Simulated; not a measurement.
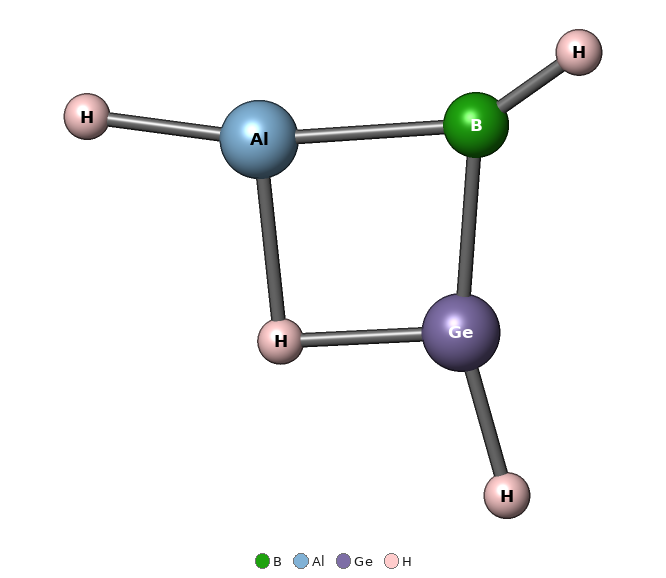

The picture shows the input geometry.

The calculation was set up as follows.

```yaml
crystal:
  periodic: [false, false, false]
  atoms:
    - {symbol: B, position_ang: [-1.211160, -0.446663, -0.363151]}
    - {symbol: Al, position_ang: [0.514383, 0.058789, -1.236553]}
    - {symbol: Ge, position_ang: [-0.150554, 0.032689, 1.163565]}
    - {symbol: H, position_ang: [-2.329094, -0.827834, -0.454529]}
    - {symbol: H, position_ang: [1.727267, 0.385924, -2.194659]}
    - {symbol: H, position_ang: [0.241179, 0.283334, 2.626935]}
    - {symbol: H, position_ang: [1.269277, 0.445760, 0.412595]}
basis:
  gaussian: {orbitals: "6-31G*"}
hamiltonian: {xc: {name: BLYP}, dispersion: d4}
md: {timestep: 1 fs, n_steps: 20, ensemble: nve, temperature: 1000, initial_velocities: maxwell_boltzmann, seed: 992}
```

Command:

```sh
dft run in.yaml --threads 2 --pin off --events-out ev --progress --plain --max-ram 4352MiB
```

What the program printed (its end):

```
mean field -63847.07725023 eV, -2346.3368118425 hartree, gradient 1.1e-5 eV, S^2 0.000000; 1 other end points of the search recorded, 0 dependent functions left out
the calculation of the forces begins
reference -63847.07759218 eV, -2346.3368244090 hartree; 27, 27 occupied and 50, 50 virtual orbitals, 884 factors
md step    20: t =    20.00 fs  T =   507.9 K  F+E_penalty+E_count = -63847.36201631 eV  E_kin = 0.328241 eV  conserved = -63847.03377502 eV  (29 SCF iters, 5 dispersion substeps)
Total energy: -63847.36235826 eV, -2346.3472893694 hartree
Atom 0 at    -1.218362    -0.462917    -0.430166 Å, force     1.062580     0.402214     0.649241 eV/Å
Atom 1 at     0.489934     0.069730    -1.237049 Å, force     0.080815    -0.231068    -0.872446 eV/Å
Atom 2 at    -0.129696     0.023386     1.173675 Å, force    -1.531352     0.033328     0.836900 eV/Å
Atom 3 at    -2.358268    -0.657303    -0.517128 Å, force    -0.767864    -0.277596     0.011637 eV/Å
Atom 4 at     1.599652     0.260030    -2.329823 Å, force     0.450683     0.231239     0.021411 eV/Å
Atom 5 at    -0.431345     0.761215     2.560852 Å, force     0.447382    -0.202276    -0.279926 eV/Å
Atom 6 at     1.327406     0.475036     0.679951 Å, force     0.257756     0.044160    -0.366816 eV/Å
Dipole moment:     0.228673     0.155526    -0.010062 e Å
```

The run converged.

Timing: the calculation behind this (7 atoms in its input) took 28 s of wall time on 2 threads of Arm Neoverse V2. The host was shared with other jobs. The program was a development build.
